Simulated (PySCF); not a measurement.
**C₃H₉AsSi: core binding energies at several levels of theory**

How much do the core binding energies of C₃H₉AsSi (`[AsH2][SiH2]C1CC1`) depend on the level of theory, and what does each level cost?

Computed with PySCF 2.14.0, with density-fitted response routines of our own, on a single molecule in the gas phase. Atoms are numbered from 0 throughout.

**1. The molecule as given**

14 atoms, charge 0, multiplicity 1; geometry from: GFN2-xTB. The atoms were then displaced at random by about 0.01 Å, so the start is not that level's minimum.

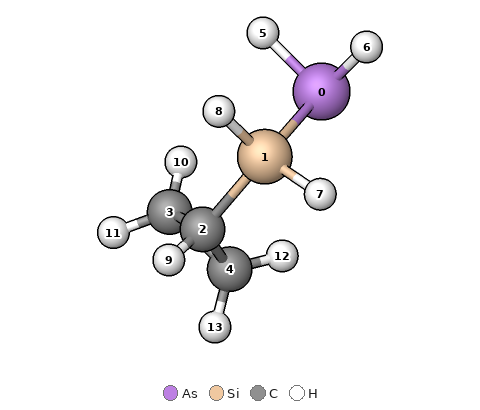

The starting geometry (arsenic purple, silicon light orange, carbon grey, hydrogen white), atoms numbered.

**2. Optimising the geometry at PBE0-D3(BJ)/def2-SVP**

The job: settings as JSON, then the geometry in Å.

```
{"job": {"xc": "PBE0", "basis": "def2-SVP", "d3": "d3bj", "grid": 1, "shake": 0.01, "kind": "geom"}, "charge": 0, "multiplicity": 1}
As     2.179230     0.086300    -0.786970
Si     0.710170    -1.083610     0.592500
C     -0.997460    -0.249720     0.492180
C     -1.019580     1.227810     0.220880
C     -1.459130     0.246610    -0.841800
H      2.655670     0.972710     0.332770
H      3.294260    -0.844840    -0.547470
H      0.572980    -2.464470     0.124150
H      1.101020    -1.142890     2.034370
H     -1.747500    -0.643920     1.164990
H     -0.130550     1.764450     0.094880
H     -1.814860     1.810440     0.717290
H     -0.830010     0.140180    -1.697290
H     -2.521390     0.165870    -1.068170
```

The run is started by

```bash
> OMP_NUM_THREADS=1 python probes_run.py task.json out
```

One launch serves the whole session: the jobs run in the order shown.

What it wrote:

```text
step   0  E = -2644.09202154  max force = 0.050335
step   1  E = -2644.09798841  max force = 0.012280
step   2  E = -2644.09848220  max force = 0.001828
step   3  E = -2644.09851911  max force = 0.000598
step   4  E = -2644.09852901  max force = 0.000484
step   5  E = -2644.09853721  max force = 0.000512
step   6  E = -2644.09854500  max force = 0.000875
step   7  E = -2644.09854535  max force = 0.001283
step   8  E = -2644.09854986  max force = 0.000944
step   9  E = -2644.09855362  max force = 0.000162
optimisation converged
```

Run time: 43 s. Hardware: 1 thread of AMD EPYC 9R45, shared host; peak memory 0.55 GiB.

The steps of the relaxation:

| step | energy from step 0 (eV) | largest force component (eV/Å) |
| --- | --- | --- |
| 0 | 0.0000 | 2.5883 |
| 1 | -0.1624 | 0.6315 |
| 2 | -0.1758 | 0.0940 |
| 3 | -0.1768 | 0.0308 |
| 4 | -0.1771 | 0.0249 |
| 5 | -0.1773 | 0.0263 |
| 6 | -0.1775 | 0.0450 |
| 7 | -0.1775 | 0.0660 |
| 8 | -0.1776 | 0.0485 |
| 9 | -0.1777 | 0.0083 |

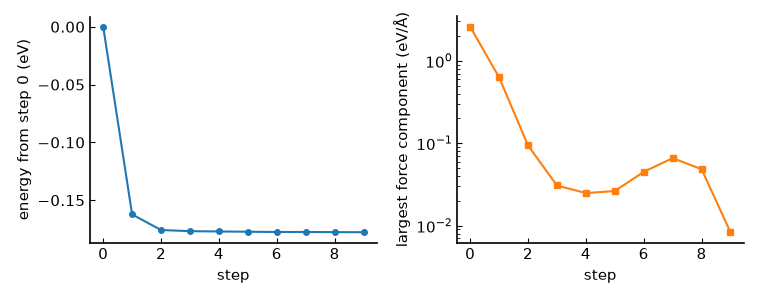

Energy and largest force along the relaxation.

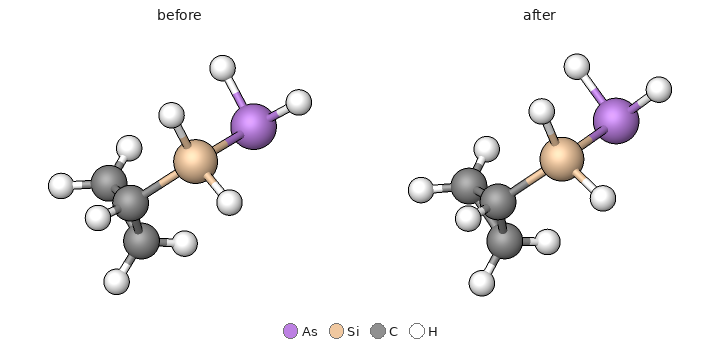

The geometry before (left) and after (right).

Distances of close pairs at the start and the end, largest changes first:

| bond | before (Å) | after (Å) | change (Å) |
| --- | --- | --- | --- |
| As0–H6 | 1.472 | 1.525 | +0.052 |
| C3–H10 | 1.046 | 1.095 | +0.049 |
| As0–Si1 | 2.330 | 2.377 | +0.047 |
| Si1–C2 | 1.903 | 1.869 | -0.034 |
| Si1–H7 | 1.465 | 1.497 | +0.033 |
| C4–H12 | 1.067 | 1.095 | +0.028 |
| As0–H5 | 1.506 | 1.525 | +0.020 |
| C3–C4 | 1.512 | 1.492 | -0.020 |

The next job starts from the end point, and lists it.

```
                         at the end point                value
  point group (found at 0.08 Å tolerance)                   C1
rotational constants (GHz, main isotopes)  4.277, 1.353, 1.144
                        dipole moment (D)                 1.01
```

**3. Core holes by ΔSCF: SCAN, X2C**

The job: settings as JSON, then the geometry in Å.

```
{"job": {"kind": "xps"}, "charge": 0, "multiplicity": 1}
As     2.389675     0.286137    -0.721284
Si     0.926860    -1.022199     0.620489
C     -0.782909    -0.272102     0.536938
C     -0.987893     1.210636     0.338159
C     -1.328535     0.264588    -0.764149
H      2.667039     1.272045     0.409109
H      3.582064    -0.583585    -0.339080
H      0.929857    -2.402413     0.039850
H      1.401752    -1.116588     2.036294
H     -1.519117    -0.760499     1.186740
H     -0.108053     1.851694     0.217010
H     -1.805205     1.687209     0.886068
H     -0.680478     0.247256    -1.646725
H     -2.383608     0.082489    -0.985415
```

Level: delta-SCF UKS SCAN, pcX-2 on the ionised atom, pcseg-1 elsewhere, spin-free X2C.

What it wrote:

```text
ground state, core basis on atom 1 (Si), 174 functions
  cycle   1  E = -2665.17457162  |g| = 4.08e-01
  cycle   2  E = -2665.12316758  |g| = 5.90e-01
  cycle   3  E = -2665.22152051  |g| = 4.84e-02
  cycle   4  E = -2665.22215982  |g| = 1.67e-02
  cycle   5  E = -2665.22222984  |g| = 7.71e-03
  cycle   6  E = -2665.22225169  |g| = 2.00e-03
  cycle   7  E = -2665.22225217  |g| = 6.59e-04
  cycle   8  E = -2665.22225632  |g| = 1.35e-04
  E(ground) = -2665.11907872 Eh
hole in Si 1s of atom 1
  cycle   1  E = -2596.29738019  |g| = 4.35e+00
  cycle   2  E = -2596.08536604  |g| = 2.26e+00
  cycle   3  E = -2596.64520937  |g| = 9.77e-01
  cycle   4  E = -2597.26893769  |g| = 3.80e-01
  cycle   5  E = -2597.36540131  |g| = 1.07e-01
  cycle   6  E = -2597.36991511  |g| = 5.36e-02
  cycle   7  E = -2597.37142583  |g| = 1.15e-02
  cycle   8  E = -2597.37149969  |g| = 4.69e-03
  cycle   9  E = -2597.37151001  |g| = 1.55e-03
  cycle  10  E = -2597.37151302  |g| = 2.64e-04
  E(ion) = -2597.27599774 Eh   <S^2> = 0.7526   hole on atom = 1.000   binding energy = 1846.104 eV
hole in Si 2p of atom 1
  cycle   1  E = -2660.95576631  |g| = 1.24e+00
  cycle   2  E = -2660.55745270  |g| = 1.28e+00
  cycle   3  E = -2661.19264054  |g| = 3.67e-01
  cycle   4  E = -2661.28548295  |g| = 1.20e-01
  cycle   5  E = -2661.29358990  |g| = 4.60e-02
  cycle   6  E = -2661.29477646  |g| = 9.25e-03
  cycle   7  E = -2661.29482496  |g| = 2.97e-03
  cycle   8  E = -2661.29482743  |g| = 1.25e-03
  cycle   9  E = -2661.29482839  |g| = 3.62e-04
  E(ion) = -2661.20306105 Eh   <S^2> = 0.7534   hole on atom = 1.002   binding energy = 106.560 eV
  2p3/2 = 106.331 eV   2p1/2 = 106.954 eV
ground state, core basis on atom 2 (C), 163 functions
  cycle   1  E = -2665.12996921  |g| = 6.08e-02
  cycle   2  E = -2665.12993076  |g| = 2.54e-02
  cycle   3  E = -2665.13001963  |g| = 1.93e-02
  cycle   4  E = -2665.13015028  |g| = 1.62e-03
  cycle   5  E = -2665.13014758  |g| = 3.26e-04
  E(ground) = -2665.06868246 Eh
hole in C 1s of atom 2
  cycle   1  E = -2653.87917162  |g| = 1.52e+00
  cycle   2  E = -2652.88298764  |g| = 2.02e+00
  cycle   3  E = -2654.39816412  |g| = 3.82e-01
  cycle   4  E = -2654.45464198  |g| = 1.38e-01
  cycle   5  E = -2654.46427000  |g| = 5.02e-02
  cycle   6  E = -2654.46577446  |g| = 8.48e-03
  cycle   7  E = -2654.46582877  |g| = 4.40e-03
  cycle   8  E = -2654.46584676  |g| = 1.86e-03
  cycle   9  E = -2654.46585134  |g| = 8.65e-04
  cycle  10  E = -2654.46585126  |g| = 3.25e-04
  E(ion) = -2654.40314949 Eh   <S^2> = 0.7719   hole on atom = 1.000   binding energy = 290.224 eV
ground state, core basis on atom 3 (C), 163 functions
  cycle   1  E = -2665.12940769  |g| = 5.71e-02
  cycle   2  E = -2665.12934782  |g| = 2.12e-02
  cycle   3  E = -2665.12930612  |g| = 2.46e-02
  cycle   4  E = -2665.12946059  |g| = 1.21e-03
  cycle   5  E = -2665.12945919  |g| = 3.90e-04
  E(ground) = -2665.06789730 Eh
hole in C 1s of atom 3
  cycle   1  E = -2653.87283293  |g| = 1.51e+00
  cycle   2  E = -2653.03226882  |g| = 1.93e+00
  cycle   3  E = -2654.39339364  |g| = 3.49e-01
  cycle   4  E = -2654.44130675  |g| = 1.04e-01
  cycle   5  E = -2654.44617862  |g| = 4.51e-02
  cycle   6  E = -2654.44738792  |g| = 1.08e-02
  cycle   7  E = -2654.44744018  |g| = 6.37e-03
  cycle   8  E = -2654.44746947  |g| = 2.01e-03
  cycle   9  E = -2654.44747391  |g| = 1.02e-03
  cycle  10  E = -2654.44747366  |g| = 4.76e-04
  E(ion) = -2654.38480895 Eh   <S^2> = 0.7706   hole on atom = 1.000   binding energy = 290.702 eV
```

Wall time 14 s (1 thread of AMD EPYC 9R45, shared host); peak memory 0.55 GiB.

The holes in one table. −ε is the ground-state orbital energy:

| hole | stands for | environment | ΔSCF (eV; 2p as the shell's mean) | −ε (eV) | ⟨S²⟩ |
| --- | --- | --- | --- | --- | --- |
| Si1s on Si1 | Si1 | silicon bonded to C, As, 2 H | 1846.10 | 1793.3 | 0.753 |
| Si2p on Si1 | Si1 | silicon bonded to C, As, 2 H | 106.54 | 96.1 | 0.753 |
| C1s on C2 | C2 | three-membered-ring carbon | 290.22 | 273.8 | 0.772 |
| C1s on C3 | C3, C4 | three-membered-ring carbon | 290.70 | 274.0 | 0.771 |

Each hole run stands for the others of its class of like atoms.

With the spin-orbit splitting: Si1 2p3/2 106.33, 2p1/2 106.95 eV. The table gives each 2p level as the mean over the whole 2p shell (two parts 2p3/2, one part 2p1/2), which differs a little from the single hole in the log.

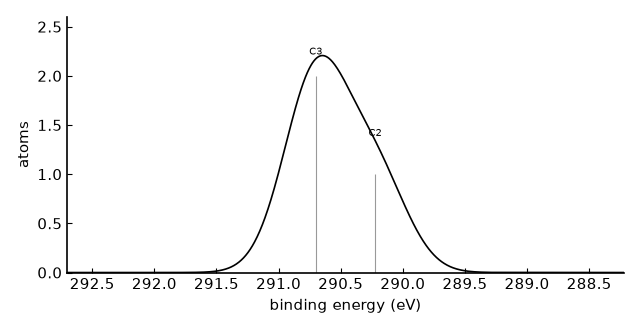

The C1s photoelectron lines, weighted by the number of atoms. Lines are broadened to a width of 0.60 eV (Gaussian).

**4. Core-electron binding energies: B3LYP, X2C**

The job, as its differences from that of step 3:

```diff
@@ -1,2 +1,2 @@
-{"job": {"kind": "xps"}, "charge": 0, "multiplicity": 1}
+{"job": {"kind": "xps", "xc": "B3LYP"}, "charge": 0, "multiplicity": 1}
 As     2.389675     0.286137    -0.721284
```

With the program's defaults for keys left out, this is: delta-SCF UKS B3LYP, pcX-2 on the ionised atom, pcseg-1 elsewhere, spin-free X2C.

What it wrote:

```text
ground state, core basis on atom 1 (Si), 174 functions
  cycle   1  E = -2665.03183872  |g| = 3.26e-01
  cycle   2  E = -2665.01524231  |g| = 4.17e-01
  cycle   3  E = -2665.06282640  |g| = 3.68e-02
  cycle   4  E = -2665.06314128  |g| = 1.33e-02
  cycle   5  E = -2665.06318949  |g| = 4.98e-03
  cycle   6  E = -2665.06319713  |g| = 1.23e-03
  cycle   7  E = -2665.06319845  |g| = 2.61e-04
  E(ground) = -2665.06518841 Eh
hole in Si 1s of atom 1
  cycle   1  E = -2596.17440705  |g| = 4.39e+00
  cycle   2  E = -2596.23597360  |g| = 2.14e+00
  cycle   3  E = -2596.82257989  |g| = 8.08e-01
  cycle   4  E = -2597.20034452  |g| = 3.18e-01
  cycle   5  E = -2597.26823329  |g| = 7.06e-02
  cycle   6  E = -2597.27018926  |g| = 3.13e-02
  cycle   7  E = -2597.27068810  |g| = 5.13e-03
  cycle   8  E = -2597.27070243  |g| = 1.64e-03
  cycle   9  E = -2597.27070447  |g| = 3.51e-04
  E(ion) = -2597.27267339 Eh   <S^2> = 0.7520   hole on atom = 1.000   binding energy = 1844.728 eV
hole in Si 2p of atom 1
  cycle   1  E = -2660.80267054  |g| = 1.23e+00
  cycle   2  E = -2660.60669748  |g| = 1.16e+00
  cycle   3  E = -2661.09705233  |g| = 2.65e-01
  cycle   4  E = -2661.14387764  |g| = 8.79e-02
  cycle   5  E = -2661.14817743  |g| = 3.19e-02
  cycle   6  E = -2661.14872554  |g| = 4.23e-03
  cycle   7  E = -2661.14873563  |g| = 1.06e-03
  cycle   8  E = -2661.14873681  |g| = 6.82e-04
  cycle   9  E = -2661.14873673  |g| = 1.70e-04
  E(ion) = -2661.15074808 Eh   <S^2> = 0.7537   hole on atom = 1.002   binding energy = 106.517 eV
  2p3/2 = 106.279 eV   2p1/2 = 106.899 eV
ground state, core basis on atom 2 (C), 163 functions
  cycle   1  E = -2664.99801151  |g| = 4.55e-02
  cycle   2  E = -2664.99792156  |g| = 2.79e-02
  cycle   3  E = -2664.99806634  |g| = 1.77e-02
  cycle   4  E = -2664.99815250  |g| = 2.28e-03
  cycle   5  E = -2664.99815399  |g| = 2.68e-04
  E(ground) = -2664.99984225 Eh
hole in C 1s of atom 2
  cycle   1  E = -2653.75245792  |g| = 1.53e+00
  cycle   2  E = -2652.95780205  |g| = 1.93e+00
  cycle   3  E = -2654.29018971  |g| = 3.02e-01
  cycle   4  E = -2654.32663351  |g| = 9.35e-02
  cycle   5  E = -2654.33085608  |g| = 2.95e-02
  cycle   6  E = -2654.33133901  |g| = 3.38e-03
  cycle   7  E = -2654.33134881  |g| = 1.55e-03
  cycle   8  E = -2654.33135039  |g| = 6.54e-04
  cycle   9  E = -2654.33135138  |g| = 2.11e-04
  E(ion) = -2654.33309129 Eh   <S^2> = 0.7609   hole on atom = 1.000   binding energy = 290.257 eV
ground state, core basis on atom 3 (C), 163 functions
  cycle   1  E = -2664.99779514  |g| = 4.37e-02
  cycle   2  E = -2664.99774714  |g| = 2.22e-02
  cycle   3  E = -2664.99779574  |g| = 1.66e-02
  cycle   4  E = -2664.99786405  |g| = 1.04e-03
  cycle   5  E = -2664.99786195  |g| = 2.58e-04
  E(ground) = -2664.99963910 Eh
hole in C 1s of atom 3
  cycle   1  E = -2653.74445213  |g| = 1.52e+00
  cycle   2  E = -2653.10494401  |g| = 1.83e+00
  cycle   3  E = -2654.27792264  |g| = 2.78e-01
  cycle   4  E = -2654.30871869  |g| = 6.66e-02
  cycle   5  E = -2654.31077864  |g| = 2.45e-02
  cycle   6  E = -2654.31113466  |g| = 3.97e-03
  cycle   7  E = -2654.31114448  |g| = 1.64e-03
  cycle   8  E = -2654.31114779  |g| = 7.09e-04
  cycle   9  E = -2654.31114867  |g| = 2.58e-04
  E(ion) = -2654.31296678 Eh   <S^2> = 0.7606   hole on atom = 1.000   binding energy = 290.799 eV
```

Run time: 20 s. Hardware: 1 thread of AMD EPYC 9R45, shared host; peak memory 0.77 GiB.

Binding energies by hole, beside the orbital energy of the ground state; the difference holds orbital relaxation and, for a density functional, its self-interaction error:

```
       hole  stands for                   environment  ΔSCF (eV; 2p as the shell's mean)  −ε (eV)   ⟨S²⟩
Si1s on Si1         Si1  silicon bonded to C, As, 2 H                            1844.73   1802.9  0.752
Si2p on Si1         Si1  silicon bonded to C, As, 2 H                             106.49     98.8  0.754
  C1s on C2          C2    three-membered-ring carbon                             290.26    277.1  0.761
  C1s on C3      C3, C4    three-membered-ring carbon                             290.80    277.3  0.761
```

Each hole run stands for the others of its class of like atoms.

With the spin-orbit splitting: Si1 2p3/2 106.28, 2p1/2 106.90 eV. The table gives each 2p level as the mean over the whole 2p shell (two parts 2p3/2, one part 2p1/2), which differs a little from the single hole in the log.

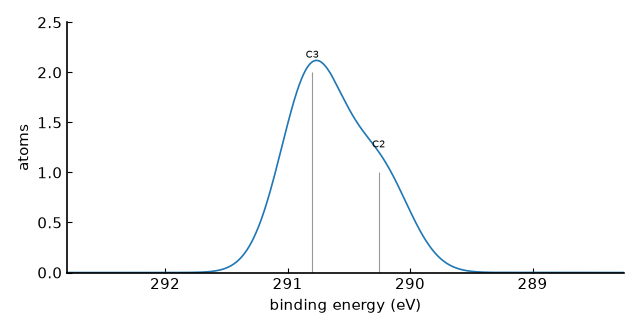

The C1s photoelectron lines, weighted by the number of atoms. Lines are broadened to a width of 0.60 eV (Gaussian).

**5. Core-electron binding energies: PBE0, X2C**

The job, as its differences from that of step 4:

```diff
@@ -1,2 +1,2 @@
-{"job": {"kind": "xps", "xc": "B3LYP"}, "charge": 0, "multiplicity": 1}
+{"job": {"kind": "xps", "xc": "PBE0"}, "charge": 0, "multiplicity": 1}
 As     2.389675     0.286137    -0.721284
```

Method: delta-SCF UKS PBE0, pcX-2 on the ionised atom, pcseg-1 elsewhere, spin-free X2C.

What it wrote:

```text
ground state, core basis on atom 1 (Si), 174 functions
  cycle   1  E = -2664.42396803  |g| = 2.82e-01
  cycle   2  E = -2664.41835448  |g| = 3.25e-01
  cycle   3  E = -2664.44723078  |g| = 3.19e-02
  cycle   4  E = -2664.44746062  |g| = 1.14e-02
  cycle   5  E = -2664.44749639  |g| = 3.79e-03
  cycle   6  E = -2664.44750015  |g| = 9.20e-04
  cycle   7  E = -2664.44750227  |g| = 2.01e-04
  E(ground) = -2664.44919764 Eh
hole in Si 1s of atom 1
  cycle   1  E = -2595.58862710  |g| = 4.39e+00
  cycle   2  E = -2595.81144806  |g| = 1.99e+00
  cycle   3  E = -2596.34439227  |g| = 7.11e-01
  cycle   4  E = -2596.63608762  |g| = 2.64e-01
  cycle   5  E = -2596.68272908  |g| = 5.53e-02
  cycle   6  E = -2596.68396715  |g| = 2.22e-02
  cycle   7  E = -2596.68422186  |g| = 3.48e-03
  cycle   8  E = -2596.68422800  |g| = 1.19e-03
  cycle   9  E = -2596.68422837  |g| = 2.95e-04
  E(ion) = -2596.68591376 Eh   <S^2> = 0.7521   hole on atom = 1.000   binding energy = 1843.933 eV
hole in Si 2p of atom 1
  cycle   1  E = -2660.19900700  |g| = 1.23e+00
  cycle   2  E = -2660.08825250  |g| = 1.06e+00
  cycle   3  E = -2660.50232507  |g| = 2.39e-01
  cycle   4  E = -2660.54049734  |g| = 7.39e-02
  cycle   5  E = -2660.54349773  |g| = 2.64e-02
  cycle   6  E = -2660.54387010  |g| = 3.34e-03
  cycle   7  E = -2660.54387732  |g| = 1.01e-03
  cycle   8  E = -2660.54387880  |g| = 6.51e-04
  cycle   9  E = -2660.54387813  |g| = 2.07e-04
  E(ion) = -2660.54559891 Eh   <S^2> = 0.7546   hole on atom = 1.002   binding energy = 106.222 eV
  2p3/2 = 105.986 eV   2p1/2 = 106.602 eV
ground state, core basis on atom 2 (C), 163 functions
  cycle   1  E = -2664.38385520  |g| = 5.99e-02
  cycle   2  E = -2664.38381667  |g| = 2.25e-02
  cycle   3  E = -2664.38382755  |g| = 2.13e-02
  cycle   4  E = -2664.38395438  |g| = 1.41e-03
  cycle   5  E = -2664.38395355  |g| = 2.23e-04
  E(ground) = -2664.38541077 Eh
hole in C 1s of atom 2
  cycle   1  E = -2653.15558663  |g| = 1.53e+00
  cycle   2  E = -2652.52170427  |g| = 1.81e+00
  cycle   3  E = -2653.69499357  |g| = 2.93e-01
  cycle   4  E = -2653.73023615  |g| = 8.17e-02
  cycle   5  E = -2653.73344233  |g| = 2.53e-02
  cycle   6  E = -2653.73379741  |g| = 3.37e-03
  cycle   7  E = -2653.73380583  |g| = 1.62e-03
  cycle   8  E = -2653.73380933  |g| = 7.22e-04
  cycle   9  E = -2653.73380985  |g| = 2.03e-04
  E(ion) = -2653.73531959 Eh   <S^2> = 0.7646   hole on atom = 1.000   binding energy = 289.804 eV
ground state, core basis on atom 3 (C), 163 functions
  cycle   1  E = -2664.38301005  |g| = 5.97e-02
  cycle   2  E = -2664.38296900  |g| = 2.21e-02
  cycle   3  E = -2664.38298294  |g| = 2.04e-02
  cycle   4  E = -2664.38308626  |g| = 9.53e-04
  cycle   5  E = -2664.38308590  |g| = 1.99e-04
  E(ground) = -2664.38464819 Eh
hole in C 1s of atom 3
  cycle   1  E = -2653.15002015  |g| = 1.52e+00
  cycle   2  E = -2652.66444006  |g| = 1.70e+00
  cycle   3  E = -2653.68433919  |g| = 2.69e-01
  cycle   4  E = -2653.71362490  |g| = 5.99e-02
  cycle   5  E = -2653.71531855  |g| = 2.15e-02
  cycle   6  E = -2653.71558579  |g| = 3.99e-03
  cycle   7  E = -2653.71559901  |g| = 1.82e-03
  cycle   8  E = -2653.71560274  |g| = 8.64e-04
  cycle   9  E = -2653.71560452  |g| = 3.53e-04
  E(ion) = -2653.71719484 Eh   <S^2> = 0.7641   hole on atom = 1.000   binding energy = 290.276 eV
```

Wall time 20 s (1 thread of AMD EPYC 9R45, shared host); peak memory 0.77 GiB.

The holes in one table. −ε is the ground-state orbital energy:

```csv
hole,stands for,environment,ΔSCF (eV; 2p as the shell's mean),−ε (eV),⟨S²⟩
Si1s on Si1,Si1,"silicon bonded to C, As, 2 H",1843.93,1806.7,0.752
Si2p on Si1,Si1,"silicon bonded to C, As, 2 H",106.19,99.6,0.755
C1s on C2,C2,three-membered-ring carbon,289.80,278.6,0.765
C1s on C3,"C3, C4",three-membered-ring carbon,290.28,278.7,0.764
```

Each hole run stands for the others of its class of like atoms.

With the spin-orbit splitting: Si1 2p3/2 105.99, 2p1/2 106.60 eV. The table gives each 2p level as the mean over the whole 2p shell (two parts 2p3/2, one part 2p1/2), which differs a little from the single hole in the log.

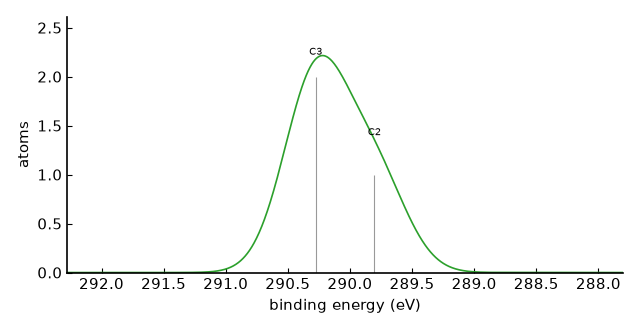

The C1s photoelectron lines, weighted by the number of atoms. Lines are broadened to a width of 0.60 eV (Gaussian).

(Part 1 of 3 ends here.)
